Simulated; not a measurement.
**Ca: geometry relaxation**

- system: Ca (Fm-3m, 1 atom in the cell)
- method: DFT, PBE, PAW with the program's default frozen-core files, scalar-relativistic, no spin polarisation

The structure was built on a prototype by a generator; it need not be a known phase. It belongs to a series of runs on one base structure; here: bulk cell relaxed. Figures and captions count atoms from 1; the log counts them from 0 in places.

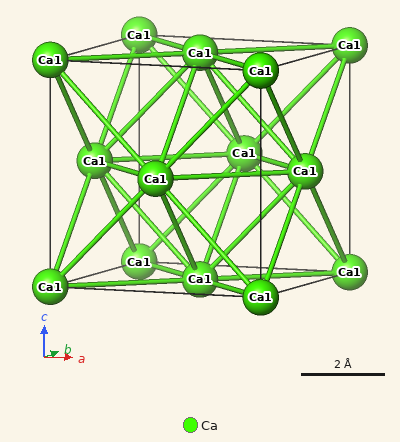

Figure 1. The structure as given in the input (ball-and-stick view of the cell 4 times as large as that of the calculation, set on its symmetry axes, seen slightly off an axis; atoms are numbered from 1 in the order of the input). An atom can appear more than once, as a periodic image. Near neighbours in the periodic cell (some may lie outside the picture): Ca has 12 Ca at 3.91 Å.

## Input file
```yaml
crystal:
  lattice:
    - [0.0, 2.7627070339, 2.7627070339]
    - [2.7627070339, 0.0, 2.7627070339]
    - [2.7627070339, 2.7627070339, 0.0]
  atoms:
    - { symbol: Ca, position: [0.0, 0.0, 0.0] }
kpoints:
  mp_grid: { grid: [14, 14, 14] }
scf:
  occupations: { method: fermi_dirac, width: 0.05 }
hamiltonian:
  xc: pbe
  pseudopotentials: { kind: paw }
output:
  forces: true
  stress: true
relax:
  f_tol: 0.005
  max_steps: 40
  cell: {}
```

Launch command:
```bash
dft run input.yaml --threads 1 --pin off --max-ram 3584MiB --backend cpu --events-out ev --progress --plain --runs-dir out
```

## Output
```
Engine: dft, x86_64-unknown-linux-gnu
Pseudopotentials: kind: paw
Pseudopotential: Ca, paw, valence charge 10, recommended cutoff 420 eV (normal), Ca.paw
Functional definition: PBE
  parameter kappa = 0.804
  parameter beta = 0.06672455060314922
  exchange = pbe_x(kappa = kappa, mu = beta*pi^2/3)
  correlation = pbe_c(beta = beta)
Crystal: 1 atoms, lattice volume = 42.173 Å³
Basis set: ecut = 420 eV, 869 PW (Γ), exchange–correlation on 54×54×54 points (8 copies of the dense FFT grid, shifted against one another)
Bands: 9, of which v1, the nominal top of the filled ones, is band 5 counted from 1 (4 counted from 0)
Symmetry: 48 space group operations
Space group: Fm-3m (ITA 225), of the structure as read, at distance tolerance 3.5e-5 Å
k-points: 104 of 2744
Non-local potential: Ca, projectors of the file, l = 0: 3, l = 1: 2, l = 2: 2
PAW form: soft (Blöchl's): semilocal exchange-correlation on the pseudo side does not see the compensation charge
PAW one-centre angular grid: Ca, 110 points (default); XC on 64 Gauss nodes
Initial density: superposition of atomic densities (neutral atoms: chi_scale 0, normalization atom), corrected by the library's trained network
Initial wavefunctions: pseudopotential atomic-orbital guess
Functional: x = pbe(κ = 0.804, μ = 0.2195149727645171), c = pbe(β = 0.06672455060314922)
SCF iter   1: F=—  HF=-1816.865770 eV  |F-HF|=—  |Δ(HF+E_count)|=         —  Δρ=7.99e-4  dr2=3.04e-4  ethr=1.77e-3  ⟨swp⟩=5.9  Hψ=7735  notcnv=0
preconditioner: auto → none  [metal: Δε(μ)=0.046 eV  Ē_g=3.531 eV  σ=0.050 eV  W_gap=0.22  n_scr=8 (ndim 8)  ℏωp=8.1 eV  f_vac=0.000  D(μ)=1.36/eV (n_scr^D=14)  sad-step TF]
SCF iter   2: F=—  HF=-1816.865875 eV  |F-HF|=—  |Δ(HF+E_count)|=   1.05e-4  Δρ=4.81e-4  dr2=1.09e-4  ethr=3.04e-6  ⟨swp⟩=2.4  Hψ=2265  notcnv=0
SCF iter   3: F=—  HF=-1816.865941 eV  |F-HF|=—  |Δ(HF+E_count)|=   6.54e-5  Δρ=1.38e-4  dr2=1.35e-5  ethr=1.09e-6  ⟨swp⟩=2.0  Hψ=1044  notcnv=0
SCF iter   4: F=—  HF=-1816.865936 eV  |F-HF|=—  |Δ(HF+E_count)|=   4.74e-6  Δρ=4.69e-5  dr2=9.68e-7  ethr=1.35e-7  ⟨swp⟩=2.5  Hψ=1438  notcnv=0
SCF iter   5: F=—  HF=-1816.865936 eV  |F-HF|=—  |Δ(HF+E_count)|=   3.72e-7  Δρ=1.54e-5  dr2=1.93e-7  ethr=9.68e-9  ⟨swp⟩=2.0  Hψ=1475  notcnv=0
SCF iter   6: F=-1816.865936 eV  HF=-1816.865936 eV  |F-HF|=1.67e-8  |Δ(HF+E_count)|=   7.69e-8  Δρ=5.30e-6  dr2=2.19e-8  ethr=1.00e-9  ⟨swp⟩=3.8  Hψ=2494  notcnv=0
SCF 1 converged in 6 iterations: F = -1816.865936 eV  dr2 = 2.19e-8
  greatest PAW one-centre occupation: 0.996 electrons in one spin orbital (limit 2), on the Ca atom at site 0 (counted from 0), in its partial waves of l = 0
relax step   1: F+E_penalty+E_count = -1816.86593605 eV  Δ(F+E_penalty+E_count) = +0.000e0 eV  max|allowed force component| = 0.000e0 eV/Å  Δτ_max = 0.0000 Å  P = +0.007 GPa  Ω = 42.173 Å³  (6 SCF iters, dr2 threshold 1.00e-7 eV, accepted)
Initial density: handed on by an earlier stage of this run
Initial wavefunctions: pseudopotential atomic-orbital guess (no wavefunctions were taken with the density)
iter 1 solved again at ethr=4.45e-8 eV; its pass at ethr=3.10e-3 eV (dr2=4.45e-6 eV) is discarded
SCF iter   1: F=—  HF=-1816.865934 eV  |F-HF|=—  |Δ(HF+E_count)|=         —  Δρ=5.28e-6  dr2=2.17e-8  ethr=4.45e-8  ⟨swp⟩=3.4  Hψ=10661  notcnv=0
preconditioner: auto → none  [metal: Δε(μ)=0.045 eV  Ē_g=3.523 eV  σ=0.050 eV  W_gap=0.22  n_scr=8 (ndim 8)  ℏωp=8.1 eV  f_vac=0.000  D(μ)=1.36/eV (n_scr^D=14)]
SCF iter   2: F=—  HF=-1816.865936 eV  |F-HF|=—  |Δ(HF+E_count)|=   1.64e-6  Δρ=1.65e-6  dr2=1.44e-9  ethr=2.17e-10  ⟨swp⟩=2.2  Hψ=1393  notcnv=0
SCF iter   3: F=—  HF=-1816.865936 eV  |F-HF|=—  |Δ(HF+E_count)|=  4.49e-10  Δρ=5.16e-7  dr2=8.98e-11  ethr=1.44e-11  ⟨swp⟩=1.6  Hψ=1026  notcnv=0
SCF iter   4: F=-1816.865936 eV  HF=-1816.865936 eV  |F-HF|=2.27e-13  |Δ(HF+E_count)|=  1.52e-11  Δρ=4.35e-8  dr2=3.02e-13  ethr=1.00e-12  ⟨swp⟩=5.0  Hψ=3147  notcnv=0
SCF 2 converged in 4 iterations: F = -1816.865936 eV  dr2 = 3.02e-13
relax step   2: F+E_penalty+E_count = -1816.86593606 eV  Δ(F+E_penalty+E_count) = -6.618e-9 eV  max|allowed force component| = 0.000e0 eV/Å  Δτ_max = 0.0000 Å  P = +0.007 GPa  Ω = 42.173 Å³  stress off target by 6.96e-3 GPa  SCF on the basis re-selected at this cell (its energy is not comparable with the rows above)  (4 SCF iters)
```

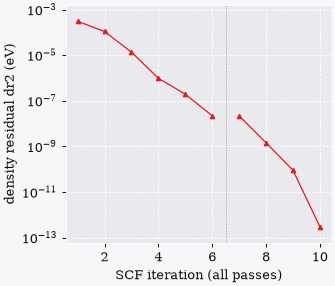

Figure 2. Convergence of the self-consistent field: density residual dr2 against the SCF iteration. The dotted lines part the SCF passes of the relaxation: geometry steps, rejected trials and re-solves on a re-selected basis. The passes take 6 and 4 iterations.

```
basis re-selected at this cell: Δ(F+E_penalty+E_count) = -6.618e-9 eV, ΔP = +0.000 GPa vs the last step (what re-selecting the basis moved, of the pressure what is left beyond the Pulay correction that the steps carried, after the strain that the cell walked since its last selection, with what the two solves' SCF thresholds leave and, on support functions, any second-order correction that the steps lacked; it is no measure of the basis error at this ecutwfc). This SCF's stress stands 6.96e-3 GPa from its target on what of the cell is left free (relax.cell.stress_tol is 5.00e-2 GPa) and its largest allowed force component is 0.00e0 eV/Å (relax.f_tol is 5.00e-3 eV/Å): within both
SCF converged after 4 iterations
Free energy (F): -1816.865936 eV
Harris-Foulkes:  -1816.865936 eV  (|F-HF|=2.27e-13)
Internal energy: -1816.854997 eV  (E = F + TS)
E sigma→0 (E₀):  -1816.860466 eV
Entropy (-TS):   -0.010939 eV (-10.939 meV/atom)
Fermi energy:    4.943034 eV
--- Per-component energies (eV) ---
  E_band       = -175.216395
  E_kinetic    = 275.505835
  E_local      = -848.386821  (includes V_loc(G=0)·N_el)
  E_nonlocal   = 63.654549
  E_hartree    = 283.925893
  E_xc         = -135.888373
  E_vxc        = -169.375508  (∫ρ·V_xc dr)
  E_paw        = -858.241269  (= ΣΔE_a)
  E_vpaw       = -64.466235  (= ΣTr[D̂ρ^β])
  E_aug_tail   = -0.000006  (compensation charges beyond the density's cutoff)
  E_ewald      = -597.424805
  E_smearing   = -0.010939  (= −TS)
  E_closure    = 0.000000  (closes the sum)
  Σ components = -1816.865936   (vs F -1816.865936, Δ=0.00e0)
--- Forces (eV/Å), atoms counted from 1 ---
  atom   1  Ca     0.00000000    -0.00000000     0.00000000
  max |Σ_I F_I| component: 2.47e-31 eV/Å
--- Stress (GPa, compression-positive) ---
        0.006957      -0.000000       0.000000
       -0.000000       0.006957      -0.000000
        0.000000       0.000000       0.006957
  P = ⅓ Tr σ = 0.0070 GPa (0.070 kbar)
--- Relaxed structure (1 steps of the walk, 1 accepted, 1 SCFs on fresh bases) ---
  F+E_penalty+E_count = -1816.86593606 eV   max|allowed force component| = 0.000e0 eV/Å   (the final SCF, on the basis selected at the relaxed cell)
  cell:  # Å, volume = 42.1730 Å³
    - [0.0, 2.7627070339, 2.7627070339]
    - [2.7627070339, 0.0, 2.7627070339]
    - [2.7627070339, 2.7627070339, 0.0]
  atoms:
    - { symbol: Ca, position: [0.0, 0.0, 0.0] }
```

## Trajectory as extended XYZ (Å, eV, eV/Å), 2 frames, from step=1 to step=2
```
1
Lattice="0.0000 2.7627 2.7627 2.7627 0.0000 2.7627 2.7627 2.7627 0.0000" Properties=species:S:1:pos:R:3:forces:R:3 step=1 energy=-1816.86594 pressure_GPa=0.01
Ca    0.0000    0.0000    0.0000    0.0000   0.0000   0.0000
1
Lattice="0.0000 2.7627 2.7627 2.7627 0.0000 2.7627 2.7627 2.7627 0.0000" Properties=species:S:1:pos:R:3:forces:R:3 step=2 energy=-1816.86594 pressure_GPa=0.01
Ca    0.0000    0.0000    0.0000    0.0000   0.0000   0.0000
```

## Key numbers

| quantity | value |
| --- | --- |
| outcome | converged |
| space group (tolerance 0.01 Å) | Fm-3m (225) |
| electrons treated | 10 |
| free energy | −1816.8659 eV |
| Fermi energy | 4.943 eV |
| pressure | 0.01 GPa |
| final volume | 42.17 Å³ |
| largest force (length of the vector) at the end | under 0.001 eV/Å |
| final cell | a = 3.907 Å, b = 3.907 Å, c = 3.907 Å, α = 60.00°, β = 60.00°, γ = 60.00° |
| hardware | 1 thread of Intel Xeon (Granite Rapids), 32 GiB of memory available, shared host |
| wall time | 1.9 s |
| peak memory | 0.35 GiB |
